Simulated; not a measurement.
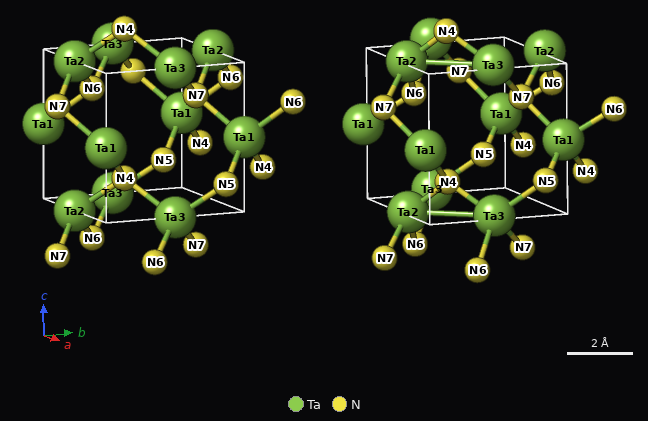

Two geometries of crystalline Ta$_{3}$N$_{4}$ (a generated structure, set up in P1) (coarse preliminary run), drawn at one scale. One is the start of a relaxation, the other its converged end. The picture is a ball-and-stick view of the cell of the calculation, seen slightly off an axis.

These are results of an electronic-structure code, DFT PBE, scalar-relativistic, plane waves, PAW, not measurements. (plane-wave cutoff 420 eV; k-point mesh 6 × 6 × 6; occupations gaussian; smearing width 0.2 eV; no spin polarisation; cell and atoms relaxed; force threshold 0.025 eV/Å; at most 60 steps)

**Which one is relaxed?**

The left one is the relaxed one. After 5 accepted moves (7 points after the start) the energy has fallen by 3.240 eV per cell of the calculation. Largest force component: 7.3 eV/Å at the start, 0.0024 eV/Å at the end. Pressure: 15.29 GPa at the start and 0.00 GPa at the end. At 2 points the geometry stayed and the basis and grid were re-selected for the new cell (energy shift of 3.6 meV per cell of the calculation at most each time). The largest move relative to the cell is that of Ta2, 0.32 Å along [−1 −1 0]. By element the largest moves are Ta 0.32 Å, N 0.22 Å. The drawn cell changes as follows: a 4.742 → 4.690 Å (−1.1 %), b 4.692 → 4.690 Å (−0.1 %), c 4.722 → 4.690 Å (−0.7 %), α 90.4° → 90.0°, β 91.1° → 90.0°, γ 90.9° → 90.0°; the volume changes by −1.8 %. Some distances before and after: Ta2–N5 2.500 → 2.010 Å, Ta2–Ta3 2.828 → 3.317 Å, Ta2–Ta3 (another image) 3.797 → 3.316 Å, Ta2–N4 1.719 → 2.010 Å. New near contacts form: Ta2–N5 (2.50 → 2.01 Å). Among the angles between lasting bonds that change: N4–Ta2–N6 124.9° → 111.3°, N4–Ta3–N7 123.4° → 111.3°, N6–Ta3–N7 101.6° → 111.3°. The space group (tolerance 0.01 Å) goes from P1 (No. 1) to P-43m (No. 215).

Cost: the PBE cell relaxation behind this (7 atoms in its input) took 2.6 min of wall time on one thread of Intel Xeon 6975P-C (Granite Rapids), with a peak memory of 0.66 GiB. Command: `dft run input.yaml --threads 1 --pin off --max-ram 2048MiB --backend cpu --events-out ev --progress --plain --runs-dir out`. The host was shared with other jobs. The program was a development build.
